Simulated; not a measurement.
```xyz
4
charge 0, multiplicity 2
Al    0.7527   -1.1994   -0.1807
S     0.9150    0.9611   -0.5587
H    -0.5990   -1.7060    0.5136
H    -0.3392    1.4787   -0.0500
```

Geometry: moved along internal coordinates away from the minimum.

Describe the molecule in this file.

The molecule is AlH2S. Its SMILES string is `[AlH][SH]`. It is an open-shell species. All atoms lie on one plane. Coordination: 1 Al bent; 1 S bent.

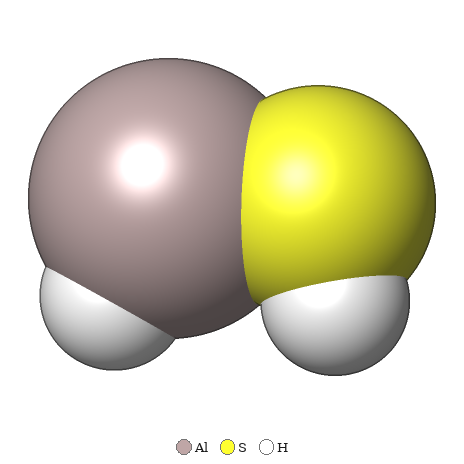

Simulated data, not a measurement (program: the program).

Time and hardware: the r2SCAN-D4/def2-TZVPP run behind this (4 atoms in its input) took 5.5 s (wall time) on 2 threads (processor not recorded). The program was a development build.
